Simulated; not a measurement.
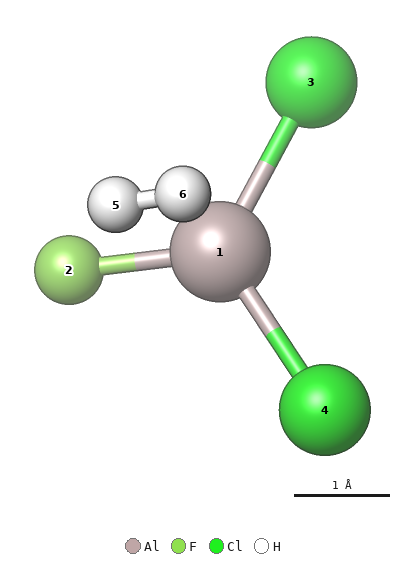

Figure 1. The starting structure (ball-and-stick view, seen at a tilt; atoms are numbered from 1 in the order of the input). Sticks mark near contacts. Bond lengths as drawn: Al–Cl 2.08 Å, Al–F 1.66 Å and H–H 0.76 Å.

Nudged elastic band, with input and output: AlH$_{2}$Cl$_{2}$F

AlH$_{2}$Cl$_{2}$F, computed with UKS r2SCANh/def2-SVP.

It belongs to a series of runs on one base structure; here: band between the two ends. Figures and captions count atoms from 1; the log counts them from 0 in places.

**Input file**
```yaml
crystal:
  periodic: [false, false, false]
  atoms:
    - { symbol: Al, position_ang: [-0.211643, -0.549151, 0.224711] }
    - { symbol: F, position_ang: [-1.765827, 0.021318, 0.175201] }
    - { symbol: Cl, position_ang: [0.489765, -1.709834, -1.352776] }
    - { symbol: Cl, position_ang: [0.839124, -0.465362, 2.018167] }
    - { symbol: H, position_ang: [-0.04635, 1.445921, -0.528918] }
    - { symbol: H, position_ang: [0.694931, 1.257108, -0.536286] }
magnetization:
  spin_polarized: true
basis:
  gaussian: { orbitals: def2-SVP }
hamiltonian:
  xc: r2scanh
neb:
  order_check: false
  images: 7
  f_tol: 0.03
  max_iterations: 42
  final_atoms:
    - { symbol: Al, position_ang: [0.53169199, -0.28632559, 0.05051249] }
    - { symbol: F, position_ang: [-1.34882932, 0.48131145, -0.03774204] }
    - { symbol: Cl, position_ang: [0.31868667, -1.92874695, -1.25079873] }
    - { symbol: Cl, position_ang: [0.66739206, -0.68632555, 2.11398726] }
    - { symbol: H, position_ang: [-1.29257259, 1.35519473, -0.36617952] }
    - { symbol: H, position_ang: [1.12363121, 1.06489192, -0.50968047] }
  initial_path:
    images:
      - { positions_ang: [[-0.211643, -0.549151, 0.224711], [-1.765827, 0.021318, 0.175201], [0.489765, -1.709834, -1.352776], [0.839124, -0.465362, 2.018167], [-0.04635, 1.445921, -0.528918], [0.694931, 1.257108, -0.536286]] }
      - { positions_ang: [[-0.09047311, -0.55376704, 0.2136582], [-1.70052497, 0.15234445, 0.11885745], [0.47244933, -1.73836815, -1.35944158], [0.82664773, -0.48051929, 2.04389088], [-0.14975859, 1.35372001, -0.48363532], [0.64165962, 1.26659003, -0.53323064]] }
      - { positions_ang: [[0.03069677, -0.55838308, 0.20260541], [-1.63522293, 0.28337089, 0.0625139], [0.45513365, -1.76690229, -1.36610716], [0.81417146, -0.49567659, 2.06961477], [-0.25316719, 1.26151901, -0.43835265], [0.58838824, 1.27607205, -0.53017527]] }
      - { positions_ang: [[0.15186666, -0.56299912, 0.19155261], [-1.5699209, 0.41439734, 0.00617035], [0.43781798, -1.79543644, -1.37277274], [0.80169519, -0.51083388, 2.09533865], [-0.35657578, 1.16931802, -0.39306997], [0.53511685, 1.28555408, -0.52711991]] }
      - { positions_ang: [[0.27303655, -0.56761516, 0.18049981], [-1.50461887, 0.54542378, -0.05017319], [0.42050231, -1.82397058, -1.37943832], [0.78921892, -0.52599117, 2.12106254], [-0.45998438, 1.07711703, -0.3477873], [0.48184547, 1.29503611, -0.52406455]] }
      - { positions_ang: [[0.33770041, -0.49729277, 0.14800298], [-1.46567148, 0.5293957, -0.04706541], [0.3950484, -1.85016467, -1.34727842], [0.7587622, -0.56607477, 2.11929372], [-0.66813143, 1.14663645, -0.35238535], [0.64229191, 1.23750006, -0.52046853]] }
      - { positions_ang: [[0.40236427, -0.42697038, 0.11550615], [-1.42672409, 0.51336762, -0.04395762], [0.36959449, -1.87635877, -1.31511852], [0.72830549, -0.60615836, 2.1175249], [-0.87627849, 1.21615588, -0.35698341], [0.80273834, 1.17996401, -0.51687251]] }
      - { positions_ang: [[0.46702813, -0.35664799, 0.08300932], [-1.38777671, 0.49733953, -0.04084983], [0.34414058, -1.90255286, -1.28295863], [0.69784877, -0.64624196, 2.11575608], [-1.08442554, 1.2856753, -0.36158146], [0.96318477, 1.12242797, -0.51327649]] }
      - { positions_ang: [[0.53169199, -0.28632559, 0.05051249], [-1.34882932, 0.48131145, -0.03774204], [0.31868667, -1.92874695, -1.25079873], [0.66739206, -0.68632555, 2.11398726], [-1.29257259, 1.35519473, -0.36617952], [1.12363121, 1.06489192, -0.50968047]] }
```

Run on 2 threads of Intel Xeon (Sapphire Rapids), 16 GiB of memory available, shared host.

Run as:
```bash
dft run input.yaml --threads 2 --pin off --max-ram 3072MiB --backend cpu --events-out ev --progress --plain --runs-dir out
```

**The program's output**
```
Engine: dft, x86_64-unknown-linux-gnu
Functional definition: r2SCANh
  parameter a = 0.1
  parameter k0 = 0.174
  parameter k1 = 0.065
  parameter a1 = 4.9479
  exchange = (1 - a)*r2scan_x(k0 = k0, k1 = k1, a1 = a1) + a*exact_x
  correlation = r2scan_c
755 factors; integrals over basis functions are off by at most 3.3e-4 eV
mean field evaluation 1: about -34379.0868 eV, gradient 2.5e1 eV
mean field evaluation 2: about -34374.9945 eV, gradient 4.4e1 eV
mean field evaluation 4: about -34381.2205 eV, gradient 9.9e-1 eV
mean field evaluation 8: about -34381.2276 eV, gradient 3.0e-3 eV
mean field -34381.22764476 eV, -1263.4868115118 hartree, gradient 1.4e-5 eV, S^2 0.000000; 0 other end points of the search recorded, 0 dependent functions left out
the calculation of the forces begins
reference -34381.22765558 eV, -1263.4868119094 hartree; 29, 29 occupied and 49, 49 virtual orbitals, 755 factors
757 factors; integrals over basis functions are off by at most 1.3e-3 eV
mean field evaluation 16: about -34378.7661 eV, gradient 2.0e1 eV
mean field -34380.11323981 eV, -1263.4458578853 hartree, gradient 2.1e-5 eV, S^2 0.000000; 0 other end points of the search recorded, 0 dependent functions left out
[... from here on the field's lines of each further geometry are left out, up to the last ...]
NEB iter   1: max|band force component| = 3.378e0 eV/Å  barrier→ = 1.8801 eV  barrier← = 0.7657 eV  Δτ_max = 0.2000 Å  (235 SCF iters)
NEB iter   2: max|band force component| = 1.934e0 eV/Å  barrier→ = 1.4693 eV  barrier← = 0.3549 eV  Δτ_max = 0.2000 Å  (207 SCF iters)
NEB iter   3: max|band force component| = 1.405e0 eV/Å  barrier→ = 1.2666 eV  barrier← = 0.1522 eV  Δτ_max = 0.1087 Å  (206 SCF iters)
NEB iter   4: max|band force component| = 4.803e-1 eV/Å  barrier→ = 1.2334 eV  barrier← = 0.1190 eV  CI = image 5  Δτ_max = 0.0712 Å  (199 SCF iters)
NEB iter   5: max|band force component| = 8.288e-1 eV/Å  barrier→ = 1.2289 eV  barrier← = 0.1145 eV  CI = image 5  Δτ_max = 0.0193 Å  (200 SCF iters)
NEB iter   6: max|band force component| = 2.925e-1 eV/Å  barrier→ = 1.2247 eV  barrier← = 0.1103 eV  CI = image 5  Δτ_max = 0.0208 Å  (184 SCF iters)
NEB iter   7: max|band force component| = 6.832e-2 eV/Å  barrier→ = 1.2248 eV  barrier← = 0.1104 eV  CI = image 5  Δτ_max = 0.0030 Å  (183 SCF iters)
the calculation of the forces begins
reference -34380.09276803 eV, -1263.4451055614 hartree; 29, 29 occupied and 49, 49 virtual orbitals, 757 factors
758 factors; integrals over basis functions are off by at most 1.4e-3 eV
mean field evaluation 544: about -34380.0026 eV, gradient 1.9e-1 eV
mean field -34380.00278999 eV, -1263.4417989294 hartree, gradient 2.5e-5 eV, S^2 0.000000; 1 other end points of the search recorded, 0 dependent functions left out
the calculation of the forces begins
reference -34380.00280050 eV, -1263.4417993155 hartree; 29, 29 occupied and 49, 49 virtual orbitals, 758 factors
NEB iter   8: max|band force component| = 9.118e-3 eV/Å  barrier→ = 1.2249 eV  barrier← = 0.1104 eV  CI = image 5  Δτ_max = 0.0000 Å  (339 SCF iters)
```

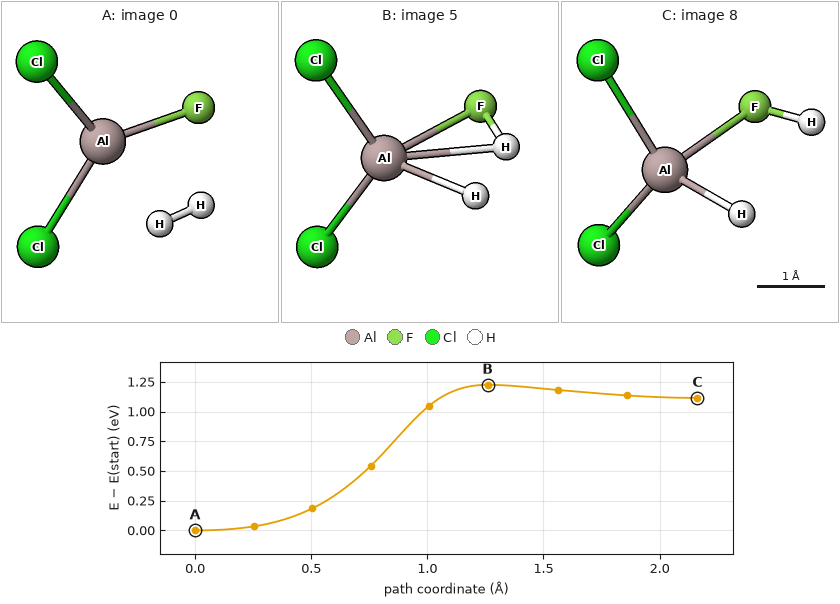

Figure 2. Images of the last band (counted from 0; ball-and-stick, seen at a tilt) above the energy along the path; the line is a cubic interpolation that uses the forces. The highest image is number 5, 1.225 eV above the start and 0.110 eV above the end (the climbing image); the end lies 1.114 eV above the start. The path is 2.16 Å long. The band converged in 8 iterations.

```
Total energy: -34380.00280050 eV, -1263.4417993155 hartree
Atom 0 at     0.296253    -0.342025     0.096701 Å, force     0.003089     0.000582    -0.006715 eV/Å
Atom 1 at    -1.407992     0.518876    -0.046686 Å, force     0.002163     0.004410    -0.000622 eV/Å
Atom 2 at     0.413744    -1.900566    -1.288080 Å, force     0.000916    -0.000510     0.000506 eV/Å
Atom 3 at     0.771614    -0.644312     2.107137 Å, force    -0.001507    -0.000235     0.003976 eV/Å
Atom 4 at    -0.667218     1.187193    -0.371581 Å, force    -0.005023    -0.002150     0.005020 eV/Å
Atom 5 at     0.593598     1.180833    -0.497392 Å, force     0.000362    -0.002097    -0.002166 eV/Å
Dipole moment:    -0.118965     0.406533    -0.137320 e Å
this run last wrote the band of iteration 8 to [file]
```

**The last band as extended XYZ (Å, eV, eV/Å)**
```
6
Properties=species:S:1:pos:R:3:forces:R:3 image=0 energy=-34381.22764
Al   -0.2116   -0.5492    0.2247    0.0029  -0.0011   0.0001
F    -1.7658    0.0213    0.1752   -0.0042   0.0029  -0.0006
Cl    0.4898   -1.7098   -1.3528    0.0011  -0.0016  -0.0019
Cl    0.8391   -0.4654    2.0182    0.0016  -0.0001   0.0023
H    -0.0464    1.4459   -0.5289    0.0050  -0.0007  -0.0003
H     0.6949    1.2571   -0.5363   -0.0064   0.0006   0.0005
6
Properties=species:S:1:pos:R:3:forces:R:3 image=1 energy=-34381.19400
Al   -0.1471   -0.5310    0.2110   -0.1168  -0.0637   0.0363
F    -1.6663    0.1372    0.1211   -0.1279  -0.1348   0.0640
Cl    0.4928   -1.7824   -1.3227    0.0171   0.0581  -0.0183
Cl    0.8429   -0.5381    2.0407    0.0147   0.0545  -0.0275
H    -0.1415    1.4014   -0.5026    0.1158   0.0865  -0.0444
H     0.6191    1.3130   -0.5474    0.0972  -0.0005  -0.0102
6
Properties=species:S:1:pos:R:3:forces:R:3 image=2 energy=-34381.04275
Al   -0.0531   -0.4787    0.1825   -0.4399  -0.2413   0.1362
F    -1.5626    0.2435    0.0711   -0.3300  -0.3791   0.1761
Cl    0.4814   -1.8280   -1.3089    0.0802   0.1150  -0.0317
Cl    0.8331   -0.5812    2.0628    0.0730   0.1037  -0.0686
H    -0.2368    1.3312   -0.4680    0.4058   0.2643  -0.1383
H     0.5381    1.3133   -0.5394    0.2109   0.1374  -0.0737
6
Properties=species:S:1:pos:R:3:forces:R:3 image=3 energy=-34380.68486
Al    0.0641   -0.4143    0.1470   -0.9423  -0.3660   0.2350
F    -1.4779    0.3424    0.0256   -0.3820  -0.7307   0.3133
Cl    0.4606   -1.8584   -1.3002    0.1384   0.1538  -0.0396
Cl    0.8144   -0.6081    2.0805    0.1267   0.1359  -0.1015
H    -0.3448    1.2613   -0.4314    1.1784   0.4450  -0.2834
H     0.4836    1.2772   -0.5213   -0.1191   0.3619  -0.1238
6
Properties=species:S:1:pos:R:3:forces:R:3 image=4 energy=-34380.17792
Al    0.1859   -0.3675    0.1177   -0.7427  -0.1910   0.1459
F    -1.4279    0.4396   -0.0156   -0.0984  -0.4452   0.1793
Cl    0.4401   -1.8803   -1.2938    0.0944   0.0999  -0.0259
Cl    0.7964   -0.6253    2.0942    0.0857   0.0891  -0.0660
H    -0.4961    1.2046   -0.3957    1.1816   0.1575  -0.1779
H     0.5016    1.2290   -0.5068   -0.5205   0.2896  -0.0554
6
Properties=species:S:1:pos:R:3:forces:R:3 image=5 energy=-34380.00279
Al    0.2963   -0.3420    0.0967    0.0031   0.0006  -0.0067
F    -1.4080    0.5189   -0.0467    0.0022   0.0044  -0.0006
Cl    0.4137   -1.9006   -1.2881    0.0009  -0.0005   0.0005
Cl    0.7716   -0.6443    2.1071   -0.0015  -0.0002   0.0040
H    -0.6672    1.1872   -0.3716   -0.0050  -0.0022   0.0050
H     0.5936    1.1808   -0.4974    0.0004  -0.0021  -0.0022
6
Properties=species:S:1:pos:R:3:forces:R:3 image=6 energy=-34380.04636
Al    0.4045   -0.3189    0.0767    0.0630   0.0112  -0.0144
F    -1.4065    0.5182   -0.0466   -0.0034  -0.0061   0.0052
Cl    0.3853   -1.9228   -1.2719   -0.0101  -0.0105   0.0096
Cl    0.7411   -0.6729    2.1144   -0.0138  -0.0128   0.0028
H    -0.8764    1.2538   -0.3736   -0.1199   0.0372  -0.0008
H     0.7521    1.1425   -0.4989    0.0842  -0.0189  -0.0024
6
Properties=species:S:1:pos:R:3:forces:R:3 image=7 energy=-34380.09276
Al    0.4753   -0.3030    0.0630    0.0313   0.0082  -0.0067
F    -1.3810    0.4955   -0.0400    0.0092  -0.0138   0.0049
Cl    0.3556   -1.9344   -1.2571   -0.0087  -0.0038   0.0054
Cl    0.7073   -0.6895    2.1160   -0.0105  -0.0054  -0.0003
H    -1.0865    1.3237   -0.3772   -0.0929   0.0278  -0.0003
H     0.9293    1.1076   -0.5047    0.0716  -0.0130  -0.0031
6
Properties=species:S:1:pos:R:3:forces:R:3 image=8 energy=-34380.11324
Al    0.5317   -0.2863    0.0505    0.0017  -0.0001   0.0002
F    -1.3488    0.4813   -0.0377    0.0018  -0.0002  -0.0004
Cl    0.3187   -1.9287   -1.2508   -0.0001  -0.0006   0.0000
Cl    0.6674   -0.6863    2.1140    0.0001  -0.0006   0.0005
H    -1.2926    1.3552   -0.3662   -0.0013   0.0020  -0.0006
H     1.1236    1.0649   -0.5097   -0.0022  -0.0005   0.0003
```

**Summary**

- outcome: converged
- highest image above the start: 1.225 eV
- highest image above the end: 0.110 eV
- wall time: 3.4 min (CPU time 6.6 min)
- peak memory: 0.3 GiB

**Remarks**

Whether the highest image is a saddle point, and of what order, was not checked.
